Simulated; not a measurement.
# CH$_{5}$AlBeSn: what the fields show

The calculation's input:

```
crystal:
  periodic: [false, false, false]
  atoms:
    - {symbol: C, position_ang: [0.796459, -0.371868, -1.086578]}
    - {symbol: Al, position_ang: [-0.827640, 0.323155, -0.212764]}
    - {symbol: Be, position_ang: [0.653148, -1.361321, 0.362524]}
    - {symbol: Sn, position_ang: [1.660325, 1.533703, -0.863369]}
    - {symbol: H, position_ang: [1.193918, -0.940614, -1.938978]}
    - {symbol: H, position_ang: [-0.532356, -0.656110, 1.130075]}
    - {symbol: H, position_ang: [-2.333693, 0.647619, -0.560681]}
    - {symbol: H, position_ang: [0.053799, 1.766492, 0.303421]}
    - {symbol: H, position_ang: [1.146820, -2.475476, 0.942090]}
basis:
  gaussian: {orbitals: def2-TZVPD}
hamiltonian: {xc: pbe0}
output: {forces: true, orbitals: {seedname: orbitals}}
```

Run with:

```sh
dft run input.yaml --threads 1 --pin off --max-ram 2610MiB --events-out events.jsonl --progress --plain --runs-dir runs
```

Geometry: r2SCAN-D4/def2-SVP; core potentials replace the inner electrons of Sn.

All numbers below come from isolated molecule in a Gaussian basis; Kohn-Sham density functional theory, functional PBE0.

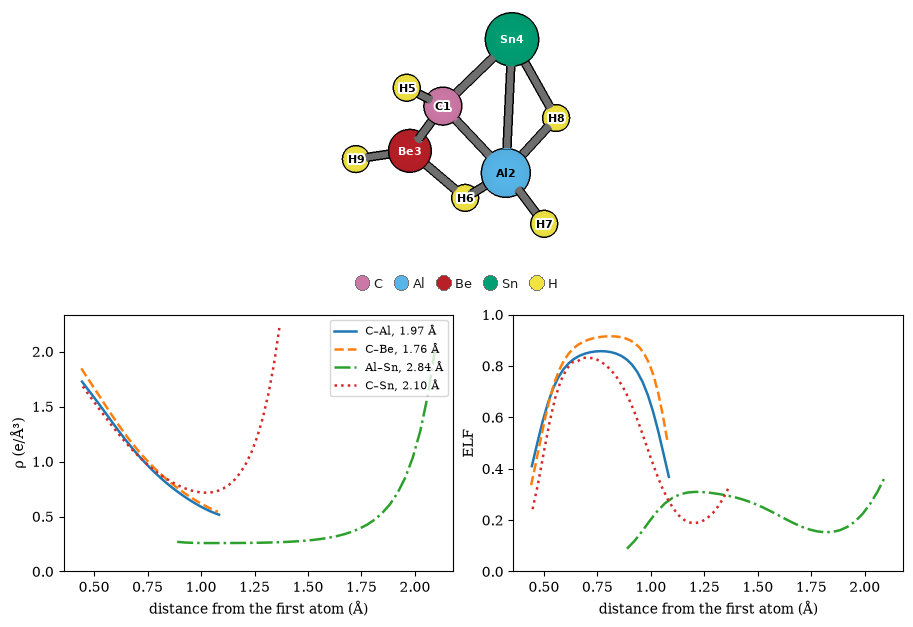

Figure 1. Electron density and ELF along straight lines between neighbouring atoms. The curves leave out the atomic cores. The structure is drawn too.

> Compare the contacts.

C–Al (1.97 Å): ρ at the midpoint is about 0.6 e/Å³; the ELF peaks at about 0.85 in the valence shell of C, 0.8 Å from its nucleus, and is about 0.70 at the midpoint.
C–Be (1.76 Å): ρ is about 0.77 e/Å³ halfway; the ELF peaks at about 0.90 between the atoms: a polar covalent bond.
Al–Sn (2.84 Å): ρ at the midpoint is about 0.27 e/Å³; the ELF is about 0.30 at the midpoint.
C–Sn (2.10 Å): the density is about 0.72 e/Å³ at the midpoint; the ELF peaks at about 0.85 in the valence shell of C, 0.7 Å from its nucleus, and drops to about 0.20 between the two atoms.

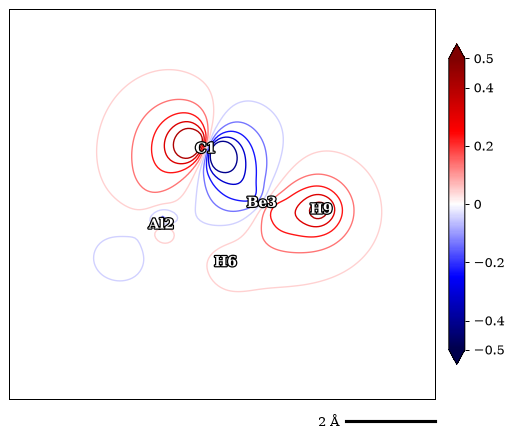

Figure 2. The HOMO−1 on the plane of atoms Al2, C1 and Be3 (values in Å⁻³ᐟ²; the overall sign is arbitrary).

> Describe this orbital and give its energy.

It lies mainly on C1 (about 30 %), Sn4 (about 25 %), H9 (about 15 %), Be3 (about 15 %) and Al2 (about 5 %). Its energy is −7.34 eV.

The run behind this (9 atoms in its input) took 28 s on one thread of Intel Xeon at 2.5 GHz (Skylake/Cascade Lake). The host was shared with other jobs. The program was a development build.
